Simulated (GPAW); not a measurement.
# Ta2CS2 MXene monolayer: work function by functional and basis, part 2 of 2

Aim: the work function of both faces of Ta2CS2 MXene monolayer, and its spread over functionals and bases.

GPAW 26.7.0; GPAW, PAW setups; layer in a repeated cell with vacuum, relaxation of atoms and in-plane cell (the session's first sound run).

So far, upper work function (eV): step 3 (plane waves, PBE) 5.38; step 4 (LDA) 5.62; step 5 (RPBE) 5.29.

## 6. OptPBE vdW: xc = "optPBE-vdW"

Level of this step: GPAW, PAW setups; slab in vacuum (GPAW).

The same geometry under optPBE-vdW, to see how far the functional moves the levels against the vacuum (the van der Waals functionals take revPBE setups).

run.py reads:

```python
import json
import numpy as np
from ase import Atoms
from gpaw import GPAW, PW

slab = Atoms(
    ['S', 'Ta', 'C', 'Ta', 'S'],
    positions=[
        [-0.00000, 1.89863, 9.00000],
        [1.64426, 0.94931, 10.62508],
        [0.00000, 0.00000, 11.81252],
        [-0.00000, 1.89863, 12.99995],
        [1.64426, 0.94931, 14.62504]],
    cell=[[3.28852, -0.0, 0.0], [-1.64426, 2.84794, 0.0], [0.0, 0.0, 23.625]],
    pbc=[True, True, False])

slab.calc = GPAW(mode=PW(500), xc='optPBE-vdW', kpts={'size': (12, 12, 1), 'gamma': True},
                 occupations={'name': 'fermi-dirac', 'width': 0.05}, nbands='160%',
                 convergence={'density': 1e-05}, maxiter=200,
                 poissonsolver={'dipolelayer': 'xy'},
                 symmetry={'tolerance': 1e-3}, txt='slab.txt')
result = {}
energy = slab.get_potential_energy()
fermi = slab.calc.get_fermi_level()
v = slab.calc.get_electrostatic_potential().mean((0, 1)) - fermi
n = slab.calc.get_pseudo_density().mean((0, 1))
L = slab.cell[2, 2]
z = np.arange(len(v)) * L / len(v)
low, high = slab.positions[:, 2].min(), slab.positions[:, 2].max()
below, above = np.interp([low - 6.8, high + 6.8], z, v)
slopes = [np.interp(x, z, np.gradient(v, z)) for x in (low - 6.8, high + 6.8)]
eps = np.array([[slab.calc.get_eigenvalues(k, s) for k in range(len(slab.calc.get_ibz_k_points()))]
                for s in range(slab.calc.get_number_of_spins())]) - fermi
top, bottom = eps[eps < 0].max(), eps[eps > 0].min()
dipole = slab.get_dipole_moment()[2]
print(f'energy {energy:.4f} eV, Fermi level {fermi:.4f} eV, dipole {dipole:.5f} e A')
print(f'potential 6.8 A off the faces, from the Fermi level: lower {below:.4f} eV, upper {above:.4f} eV')
print(f'slope of the potential there: lower {slopes[0]:.5f}, upper {slopes[1]:.5f} eV/A')
print(f'nearest levels on the mesh: {top:.4f} and {bottom:.4f} eV')
print('magnetic moment', round(slab.get_magnetic_moment(), 3))
result.update(energy=energy, fermi=fermi, dipole=dipole, below=below, above=above, slopes=slopes, edges=[top, bottom],
              z=z.tolist(), v=v.tolist(), n=n.tolist(), positions=slab.positions.tolist(),
              forces=slab.get_forces(apply_constraint=False).tolist(), moments=slab.get_magnetic_moments().tolist())
json.dump(result, open('result.json', 'w'))
```

Started as:

```console
OMP_NUM_THREADS=1 OPENBLAS_NUM_THREADS=1 python run.py
```

Log:

```text
energy -88.1767 eV, Fermi level -0.2085 eV, dipole 0.00053 e A
potential 6.8 A off the faces, from the Fermi level: lower 5.6268 eV, upper 5.6161 eV
slope of the potential there: lower 0.00001, upper -0.00001 eV/A
nearest levels on the mesh: -0.0052 and 0.0065 eV
magnetic moment 0.0
```

Elapsed: 2 min, on 1 thread of Arm Neoverse V2, shared host; peak memory 0.48 GiB.

This step gave:

```yaml
levels_nearest_the_fermi_level_on_the_mesh: -0.005216, 0.006526 eV from the Fermi level
upper_work_function: 5.616 eV
lower_work_function: 5.627 eV
```

The electrostatic potential energy of an electron (without an applied field's), less the Fermi level, planar mean oscillates, so the rows of the table below give means over windows of 1.7 Å about each position, cut where the curve ends. Its maxima inside the range that stand out by 2 % of the span (Å: eV): 9.7: -5.67, 11.4: -9.22, 12.2: -9.22, 13.9: -5.67. Its minima: 9.0: -17.3, 10.6: -21.9, 11.8: -12.3, 13.0: -21.9, 14.6: -17.3.

Table of electrostatic potential energy of an electron (without an applied field's), less the Fermi level, planar mean by z; means over each step:

```
z (Å)  electrostatic potential energy of an electron (without an applied field's), less the Fermi level, planar mean (eV)
 0.85                                                                                                                5.63
 2.55                                                                                                                5.63
 4.25                                                                                                                5.63
 5.95                                                                                                                5.62
 7.65                                                                                                                3.78
 9.35                                                                                                               -10.4
11.05                                                                                                               -15.1
12.75                                                                                                               -15.0
14.45                                                                                                               -9.34
16.15                                                                                                                4.53
17.85                                                                                                                5.61
19.55                                                                                                                5.62
21.25                                                                                                                5.62
22.95                                                                                                                5.62
```

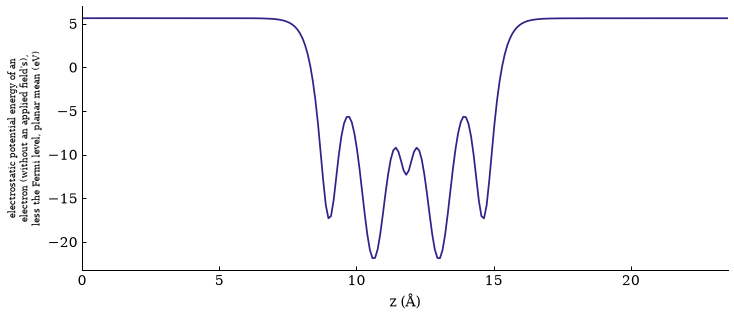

Electrostatic potential energy of an electron (without an applied field's), less the Fermi level, planar mean, plotted against z.

The upper face's work function is 5.616 eV, against 5.379 eV in the first plane-wave PBE run at this geometry.

## 7. Self-consistent run: xc = "revPBE"

The same geometry under revPBE, to see how far the functional moves the levels against the vacuum.

run.py, as its differences from that of step 6:

```diff
@@ -16,3 +16,3 @@
 
-slab.calc = GPAW(mode=PW(500), xc='optPBE-vdW', kpts={'size': (12, 12, 1), 'gamma': True},
+slab.calc = GPAW(mode=PW(500), xc='revPBE', kpts={'size': (12, 12, 1), 'gamma': True},
                  occupations={'name': 'fermi-dirac', 'width': 0.05}, nbands='160%',
```

Log:

```text
energy -40.0789 eV, Fermi level 0.0448 eV, dipole 0.00053 e A
potential 6.8 A off the faces, from the Fermi level: lower 5.2937 eV, upper 5.2831 eV
slope of the potential there: lower 0.00001, upper -0.00001 eV/A
nearest levels on the mesh: -0.0025 and 0.0008 eV
magnetic moment 0.0
```

Elapsed: 99 s, on 1 thread; peak memory 0.28 GiB.

Numbers from this step:

| Property | Result |
| --- | --- |
| levels nearest the Fermi level on the mesh | -0.002545, 7.84e-4 eV from the Fermi level |
| upper work function | 5.283 eV |
| lower work function | 5.294 eV |

The electrostatic potential energy of an electron (without an applied field's), less the Fermi level, planar mean oscillates, so the rows of the table below give means over windows of 1.7 Å about each position, cut where the curve ends. Its maxima inside the range that stand out by 2 % of the span (Å: eV): 9.7: -5.74, 11.4: -9.31, 12.2: -9.31, 13.9: -5.75. Its minima: 9.0: -17.4, 10.6: -21.9, 11.8: -12.4, 13.0: -22.0, 14.6: -17.4.

The electrostatic potential energy of an electron (without an applied field's), less the Fermi level, planar mean by z; means over each step:

```csv
z (Å),"electrostatic potential energy of an electron (without an applied field's), less the Fermi level, planar mean (eV)"
0.85,5.29
2.55,5.29
4.25,5.29
5.95,5.29
7.65,3.53
9.35,-10.5
11.05,-15.1
12.75,-15.1
14.45,-9.45
16.15,4.26
17.85,5.28
19.55,5.28
21.25,5.28
22.95,5.28
```

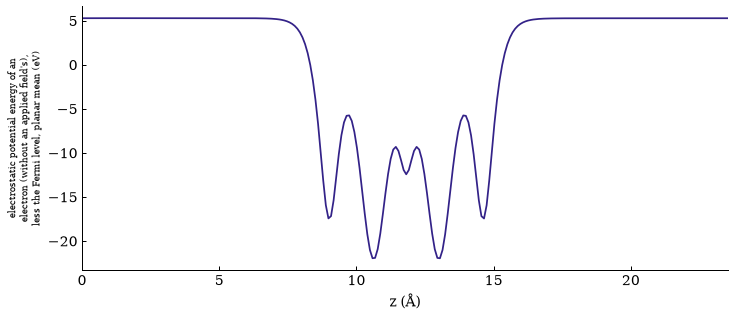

Electrostatic potential energy of an electron (without an applied field's), less the Fermi level, planar mean against z.

The upper face's work function is 5.283 eV, against 5.379 eV in the first plane-wave PBE run at this geometry.

## 8. Self-consistent run: xc = "vdW-DF2"

The same geometry under vdW-DF2, to see how far the functional moves the levels against the vacuum (the van der Waals functionals take revPBE setups).

run.py, as its differences from that of step 7:

```diff
@@ -16,3 +16,3 @@
 
-slab.calc = GPAW(mode=PW(500), xc='revPBE', kpts={'size': (12, 12, 1), 'gamma': True},
+slab.calc = GPAW(mode=PW(500), xc='vdW-DF2', kpts={'size': (12, 12, 1), 'gamma': True},
                  occupations={'name': 'fermi-dirac', 'width': 0.05}, nbands='160%',
```

Log:

```text
energy -396.4869 eV, Fermi level -0.2754 eV, dipole 0.00053 e A
potential 6.8 A off the faces, from the Fermi level: lower 5.7813 eV, upper 5.7706 eV
slope of the potential there: lower 0.00000, upper -0.00000 eV/A
nearest levels on the mesh: -0.0209 and 0.0166 eV
magnetic moment 0.0
```

Wall time 1.9 min (1 thread); peak memory 0.49 GiB.

Numbers from this step:

| Property | Result |
| --- | --- |
| levels nearest the Fermi level on the mesh | -0.02093, 0.01661 eV from the Fermi level |
| upper work function | 5.771 eV |
| lower work function | 5.781 eV |

The upper face's work function is 5.771 eV, against 5.379 eV in the first plane-wave PBE run at this geometry.

## 9. Real-space grid: mode = "fd"

A real-space grid is a second complete basis, so it checks the plane-wave result.

run.py, as its differences from that of step 8:

```diff
@@ -3,3 +3,3 @@
 from ase import Atoms
-from gpaw import GPAW, PW
+from gpaw import GPAW
 
@@ -16,3 +16,3 @@
 
-slab.calc = GPAW(mode=PW(500), xc='vdW-DF2', kpts={'size': (12, 12, 1), 'gamma': True},
+slab.calc = GPAW(mode='fd', h=0.18, xc='PBE', kpts={'size': (12, 12, 1), 'gamma': True},
                  occupations={'name': 'fermi-dirac', 'width': 0.05}, nbands='160%',
```

Log:

```text
energy -41.8010 eV, Fermi level -5.3851 eV, dipole 0.00056 e A
potential 6.8 A off the faces, from the Fermi level: lower 5.3904 eV, upper 5.3798 eV
slope of the potential there: lower -0.00000, upper 0.00000 eV/A
nearest levels on the mesh: -0.0011 and 0.0018 eV
magnetic moment 0.0
```

Run time: 3.2 min. Hardware: 1 thread; peak memory 0.72 GiB.

This step gave:

| Item | Value |
| --- | --- |
| dipole along the normal | 5.56e-4 e·Å |
| levels nearest the Fermi level on the mesh | -0.001118, 0.001821 eV from the Fermi level |
| upper work function | 5.380 eV |
| lower work function | 5.390 eV |

The electrostatic potential energy of an electron (without an applied field's), less the Fermi level, planar mean oscillates, so the rows of the table below give means over windows of 1.79 Å about each position, cut where the curve ends. Its maxima inside the range that stand out by 2 % of the span (Å: eV): 9.7: -5.64, 11.5: -9.26, 12.2: -9.26, 14.0: -5.64. Its minima: 9.0: -17.4, 10.6: -22.0, 11.8: -12.3, 13.0: -22.0, 14.6: -17.4.

The electrostatic potential energy of an electron (without an applied field's), less the Fermi level, planar mean by z; means over each step:

| z (Å) | electrostatic potential energy of an electron (without an applied field's), less the Fermi level, planar mean (eV) |
| --- | --- |
| 0.90 | 5.39 |
| 2.69 | 5.39 |
| 4.47 | 5.39 |
| 6.27 | 5.37 |
| 8.05 | -0.335 |
| 9.84 | -13.1 |
| 11.63 | -12.1 |
| 13.43 | -13.5 |
| 15.21 | -4.43 |
| 17.00 | 5.31 |
| 18.79 | 5.38 |
| 20.59 | 5.38 |
| 22.38 | 5.38 |

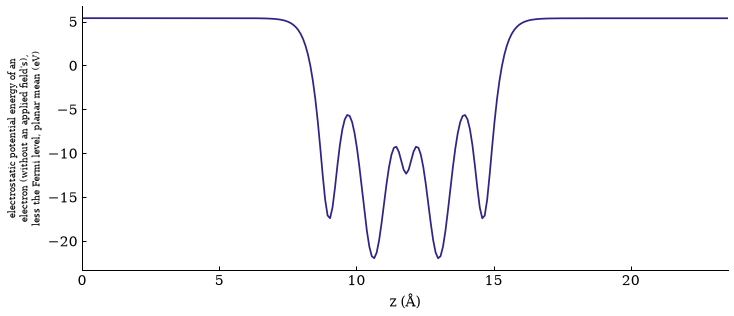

Electrostatic potential energy of an electron (without an applied field's), less the Fermi level, planar mean, plotted against z.

The upper face's work function is 5.380 eV, against 5.379 eV in the first plane-wave PBE run at this geometry.

## 10. Atomic orbitals: mode = "lcao"

Atom-centred orbitals end a few angstrom from the surface, which tests how much the density's tail matters.

run.py, as its differences from that of step 9:

```diff
@@ -16,4 +16,4 @@
 
-slab.calc = GPAW(mode='fd', h=0.18, xc='PBE', kpts={'size': (12, 12, 1), 'gamma': True},
-                 occupations={'name': 'fermi-dirac', 'width': 0.05}, nbands='160%',
+slab.calc = GPAW(mode='lcao', basis='dzp', h=0.18, xc='PBE', kpts={'size': (12, 12, 1), 'gamma': True},
+                 occupations={'name': 'fermi-dirac', 'width': 0.05}, nbands='120%',
                  convergence={'density': 1e-05}, maxiter=200,
```

Log:

```text
energy -40.5656 eV, Fermi level -5.3988 eV, dipole 0.00056 e A
potential 6.8 A off the faces, from the Fermi level: lower 5.4041 eV, upper 5.3934 eV
slope of the potential there: lower -0.00000, upper -0.00000 eV/A
nearest levels on the mesh: -0.0034 and 0.0169 eV
magnetic moment 0.0
```

Elapsed: 3.4 min, on 1 thread; peak memory 0.32 GiB.

Numbers from this step:

| Quantity | Value |
| --- | --- |
| levels nearest the Fermi level on the mesh | -0.003436, 0.01689 eV from the Fermi level |
| upper work function | 5.393 eV |
| lower work function | 5.404 eV |

The upper face's work function is 5.393 eV, against 5.379 eV in the first plane-wave PBE run at this geometry.

## 11. Cost and result by level

Times are for 1 thread of Arm Neoverse V2, shared host. The runs compared:

```csv
no.,run,upper work function (eV),lower work function (eV),time,memory (GiB)
1,pw,5.379,5.390,1.7 min,0.28
2,LDA,5.624,5.635,100 s,0.28
3,RPBE,5.286,5.296,1.7 min,0.28
4,optPBE vdW,5.616,5.627,2 min,0.48
5,revPBE,5.283,5.294,99 s,0.28
6,vdW DF2,5.771,5.781,1.9 min,0.49
7,fd,5.380,5.390,3.2 min,0.72
8,lcao,5.393,5.404,3.4 min,0.32
```

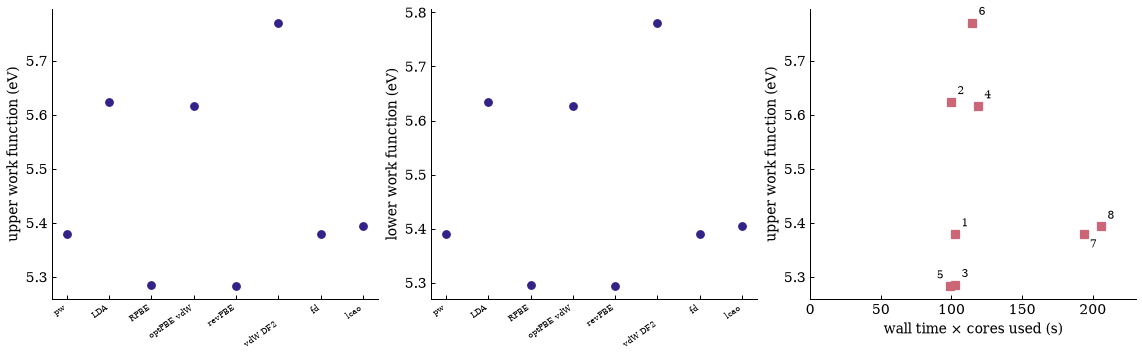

The series as plots; the last panel sets the first result against cost, with the runs numbered as in the table.

## 12. Side by side

Results and costs are gathered.

This step: comparison of work functions, dipole and cost (GPAW 26.7.0).

Ladder, by row:

```
      step  code  work function, upper (eV)  work function, lower (eV)  dipole (e Å)  wall time (s)  peak memory (GiB)  threads
        pw  GPAW                      5.379                       5.39       5.33e-4          102.6               0.28        1
       LDA  GPAW                      5.624                      5.635       5.34e-4          99.69               0.28        1
      RPBE  GPAW                      5.286                      5.296       5.33e-4          102.6               0.28        1
optPBE-vdW  GPAW                      5.616                      5.627       5.33e-4          118.8               0.48        1
    revPBE  GPAW                      5.283                      5.294       5.33e-4          98.87               0.28        1
   vdW-DF2  GPAW                      5.771                      5.781       5.33e-4          114.7               0.49        1
        fd  GPAW                       5.38                       5.39       5.56e-4          193.5               0.72        1
      lcao  GPAW                      5.393                      5.404       5.56e-4          205.9               0.32        1
```

## 13. Summary of results

- work function, upper and lower face: 5.379 and 5.390 eV
- dipole along the normal: 5.3e-4 e Å

**Reading.** With plane waves and PBE the work function is 5.38 eV on the upper face and 5.39 eV on the lower. Over the sound runs of the table the upper face's work function spans 5.283 (revPBE) to 5.771 eV (vdW-DF2). The small printed dipole stands for a step of -10 meV from the lower to the upper face, and the probes find -11 meV; values this small are near the numerical noise of both. The layer's cell and atoms come from the relaxation; spin-orbit coupling and temperature are left out.

[Logs are printed without paths, hosts, clocks, repeated set-up lines and the standing remarks that a program may print on its own settings, such as how far it seeks lower states.]

[Hosts, paths, dates, database ids (printed as entryN), source tags and the programs' standing remarks are cut or masked in the printed files.]
